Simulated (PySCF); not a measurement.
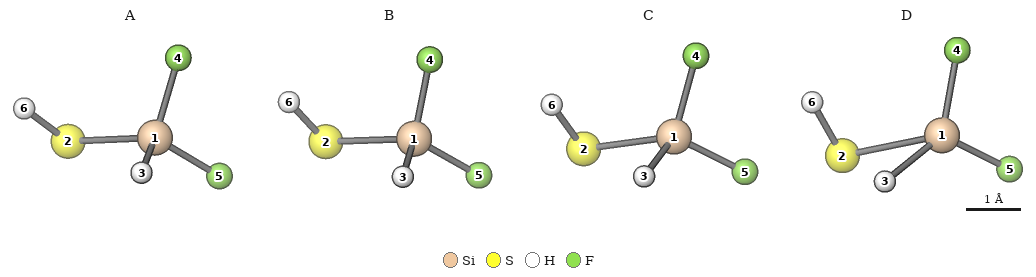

4 geometries from one relaxation of SiH₂SF₂ (started from a transition state, displaced along its imaginary mode), in shuffled order. The picture is a ball-and-stick view, seen at a tilt.

These are results of PySCF 2.14.0, RKS PBE0-D4/def2-TZVP, density fitting, not measurements. 

Put them in the order of the run, from the start to the converged end.

D, C, B, A. They are steps 0, 2, 4, 20, at +1.998 eV, +0.387 eV, +0.169 eV relative to the last. The atom that moves furthest after the best rigid fit is H3 (0.76 Å). By element the largest moves are H 0.76 Å, S 0.43 Å, F 0.28 Å, Si 0.20 Å. Among the contacts that change: Si1–H3 1.608 → 1.471 Å, Si1–S2 2.180 → 2.106 Å, Si1–F5 1.620 → 1.582 Å, Si1–F4 1.614 → 1.584 Å. Bond angles that change, for instance: S2–Si1–H3 66.5° → 114.6°, H3–Si1–F4 128.9° → 107.0°, H3–Si1–F5 124.4° → 109.7°. The energy falls by 1.998 eV in 20 geometry steps.

Timing: a run of the PBE0-D4/def2-TZVP calculation behind this (6 atoms in its input) needed 2.2 min of wall time on 4 threads of Arm Neoverse V2. The host was shared with other jobs, which can slow a run.
